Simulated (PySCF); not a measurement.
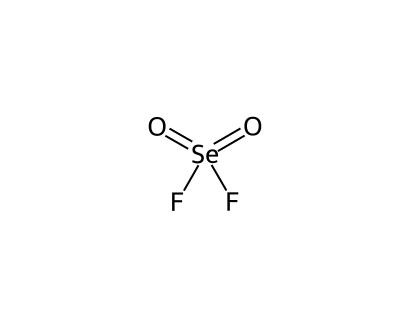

> Transcribe the drawing into SMILES.

O=[Se](=O)(F)F

> What is the molecular formula?

SeO2F2.

> An optimisation with GFN2-xTB gave a structure of which point group?

C2v.

More results for the same structure follow; atom numbers are the same in all pictures, views and colours differ. The geometry was computed by an optimisation with GFN2-xTB. No frequency run is at hand to confirm it as a minimum.

Electronic properties

No frequency run is at hand to confirm it as a minimum. Properties computed with PBE0/pcSseg-1, gas phase (PySCF 2.14.0).

Predict the main results.

- dipole moment: 0.14 D
- HOMO energy (Kohn–Sham orbital): −11.00 eV
- LUMO energy (Kohn–Sham orbital): −3.24 eV
- HOMO–LUMO gap: 7.76 eV

Bond orders

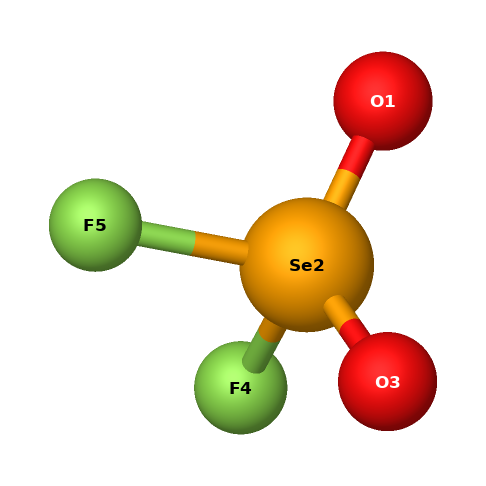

Every bond is drawn as one stick. No frequency run is at hand to confirm it as a minimum. Computed with PBE0/pcSseg-1 (PySCF 2.14.0).

List the Mayer bond orders of O1–Se2, Se2–F4 (one bond of each equivalent set).

| bond | Mayer order | length (Å) |
| --- | --- | --- |
| O1–Se2 | 1.81 | 1.518 |
| Se2–F4 | 0.81 | 1.768 |

NMR shielding

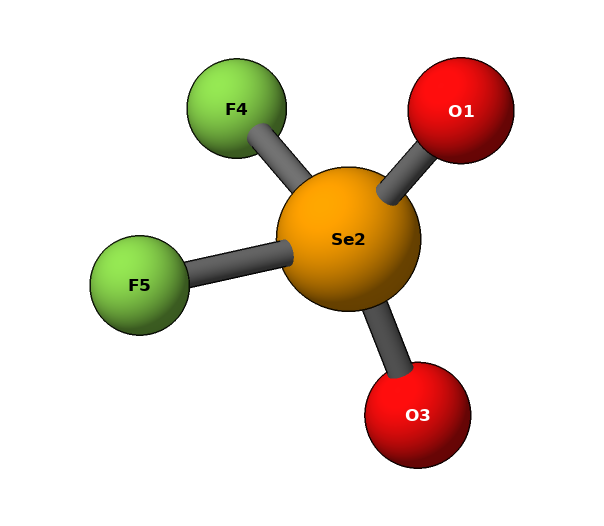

No frequency run is at hand to confirm it as a minimum. Level of theory: GIAO PBE0/pcSseg-1 NMR shielding, non-relativistic, gas phase (PySCF 2.14.0). Principal shieldings σ11 ≤ σ22 ≤ σ33, span Ω = σ33 − σ11, skew κ = 3(σiso − σ22)/Ω.

Give the shielding tensors of the F atoms.

| atom | σ11 | σ22 | σ33 | σiso | Ω | κ |
| --- | --- | --- | --- | --- | --- | --- |
| F4, F5 | −131.0 | −83.7 | 380.4 | 55.2 | 511.4 | 0.81 |

Shieldings and span in ppm.

The geometry is semi-empirical. Around Se such bond lengths and angles can be off by a tenth of an ångström or more and by several degrees, and values that hang on the shape move with them.

Cost: the PBE0/pcSseg-1 NMR shielding run behind this (5 atoms in its input) took 5.6 s of wall time on one thread (processor not recorded).
